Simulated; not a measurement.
The input:

```
crystal:
  lattice:
    - [1.7599671008, 1.0161174794, 9.0818090443]
    - [-1.7599671008, 1.0161174794, 9.0818090443]
    - [0.0, -2.0322349588, 9.0818090443]
  atoms:
    - { symbol: "Y", position: [0.0, 0.0, 0.0] }
    - { symbol: Sc, position: [0.5, 0.5, 0.5] }
    - { symbol: Br, position: [0.2462419941, 0.2462419941, 0.2462419941] }
    - { symbol: Br, position: [0.7537580059, 0.7537580059, 0.7537580059] }
basis:
  ecutwfc: 420
kpoints:
  mp_grid: { grid: [18, 18, 18] }
  band_path:
    path:
      - [[0.0, 0.0, 0.0], [0.5, 0.5, 0.5], [0.82498784, 0.17501216, 0.5]]
      - [[0.5, -0.17501216, 0.17501216], [0.5, 0.0, 0.0], [0.0, 0.0, 0.0], [0.33750608, -0.33750608, 0.0]]
      - [[0.66249392, 0.0, 0.33750608], [0.5, 0.0, 0.5], [0.0, 0.0, 0.0]]
    npoints: 14
hamiltonian:
  xc: pbe
scf:
  occupations: { method: gaussian, width: 0.1 }
  n_extra_bands: 10
output:
  forces: true
  stress: true
  eigenvalues: true
  populations: true
  dos: { projected: true, de: 0.02, nscf_kmesh: { grid: [22, 22, 22] } }
  bader: true
  write_density: true
  write_potential: true
  elf: true
  volumetric_format: npy
```

Command:
```bash
dft run input.yaml --threads 1 --pin off --max-ram 2560MiB --backend cpu --events-out ev --progress --plain --runs-dir out
```

What will the band structure and density of states look like? The path is Γ–T–H2|H0–L–Γ–S0|S2–F–Γ.

A metal: bands cross the Fermi level along this path. At T the nearest levels lie 1.24 eV below and 0.89 eV above the Fermi level. The density of states at the Fermi level is about 3.1 per eV and cell (mean within 0.25 eV), or 0.77 per atom. By projected weight, the states within 0.3 eV of the Fermi level are Sc 3d (55 %) and Y 4d (35 %).

The structure is an invented one, so it need not be a known or stable phase.

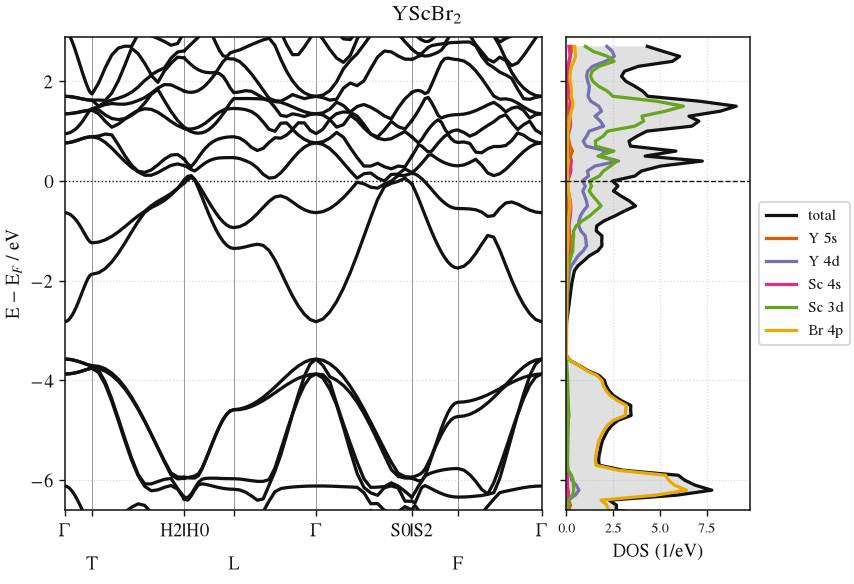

Band structure and density of states. Energies are counted from the Fermi level. The partial curves are projected on Löwdin-orthogonalised atomic shells.

The PBE single point behind this (4 atoms in its input) took 3.3 min on one thread of Arm Neoverse V2, with a peak memory of 1.9 GiB. The host was shared, and the program was a development build.
